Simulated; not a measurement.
```xyz
29

Ru    0.2004    0.0619    0.0003
C     0.5988   -1.2660    2.0613
C     1.0522   -2.6291    2.1596
C     0.2763   -3.7318    2.2140
C     1.4372   -0.1151    1.9149
C     0.6307    1.0693    1.9115
C    -0.7314    0.6524    1.8953
C    -0.7398   -0.7810    1.8817
H     2.1406   -2.7548    2.1997
H     0.7192   -4.7265    2.2988
H    -0.8155   -3.6737    2.1858
H     2.5270   -0.1304    1.9451
H     1.0000    2.0929    1.9475
H    -1.6113    1.2943    1.9181
H    -1.6389   -1.3960    1.8849
C    -0.2164    1.3833   -2.0615
C    -0.6056    2.7661   -2.1607
C    -1.8664    3.2438   -2.2148
C     1.1233    0.9007   -1.9159
C     1.1198   -0.5322   -1.9115
C    -0.2417   -0.9508   -1.8937
C    -1.0526    0.2312   -1.8802
H     0.2250    3.4804   -2.2018
H    -2.0577    4.3156   -2.3002
H    -2.7377    2.5833   -2.1855
H     2.0170    1.5245   -1.9475
H     1.9996   -1.1726   -1.9476
H    -0.6102   -1.9758   -1.9152
H    -2.1419    0.2361   -1.8825
```

Geometry: PBE0-D4/def2-SVP; ⟨S²⟩ = 2.06, above the pure value of 2.00; core potentials replace the inner electrons of Ru.

Computed with UKS PBE0-D4/def2-SVP.

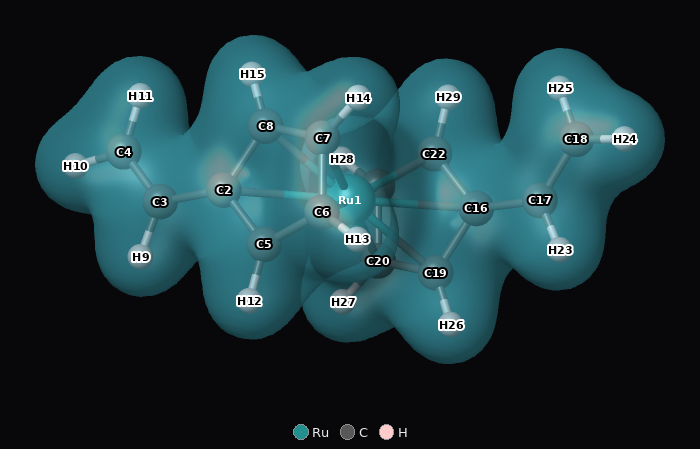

C14H14Ru (triplet). Isosurface of the electron density at 0.1 e/Å³ (cyan), seen from one side.

### What does this surface tell about the bonding?

At this value the surface is in one piece. It bridges the sampled C–C (1.35 Å), C–Ru (2.19 Å), C–H (1.09 Å) and C–C (1.42 Å) contacts, where the density stays above the isovalue. On the grid the lowest density along these lines, outside the cores, is 2.2 e/Å³ (C–C, 1.35 Å), 0.58 e/Å³ (C–Ru, 2.19 Å), 1.9 e/Å³ (C–H, 1.09 Å) and 1.9 e/Å³ (C–C, 1.42 Å).

A run of the PBE0-D4/def2-SVP single point behind this (29 atoms in its input) took 36 s of wall time on 4 threads of Arm Neoverse V2. The command was `dft run in.yaml --threads 4 --pin off --events-out ev --progress --plain --max-ram 6963MiB`. The host was shared, and the program was a development build.
